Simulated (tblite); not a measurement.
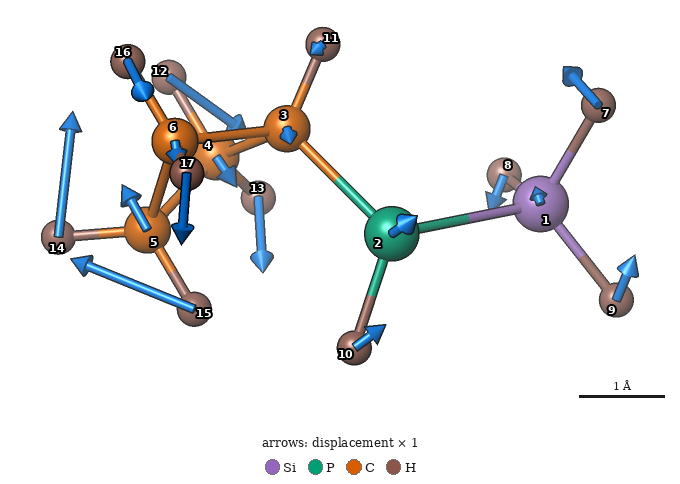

This is a relaxation of C₄H₁₁PSi. The starting structure is drawn; blue arrows show the displacements, at their true length. The two geometries are superimposed by the best rigid fit.

Style: ball-and-stick. Shown from a free direction.

Theory: GFN2-xTB geometry optimisation, gas phase in tblite 0.8.0. 

Which element moves most?

Answer. Hydrogen: up to 1.67 Å, against 0.66 Å for carbon.

Describe the change and its energy.

Answer. The atom that moves furthest after the best rigid fit is H15 (1.67 Å). Largest moves by element: H 1.67 Å, C 0.66 Å, P 0.50 Å, Si 0.25 Å. Near-neighbour distances that change, for instance: C4–H12 1.134 → 1.088 Å, P2–H10 1.429 → 1.392 Å, C4–C5 1.509 → 1.535 Å, Si1–H8 1.488 → 1.467 Å. Among the angles between lasting bonds that change: C3–P2–H10 115.1° → 95.8°, Si1–P2–H10 112.4° → 96.2°, H16–C6–H17 118.4° → 108.9°. Among other motions, torsion angles change about C4–C5 by about 55°, C3–C4 by about 55°, C5–C6 by about 55°. The energy falls by 25.1 kcal/mol in 146 geometry steps.
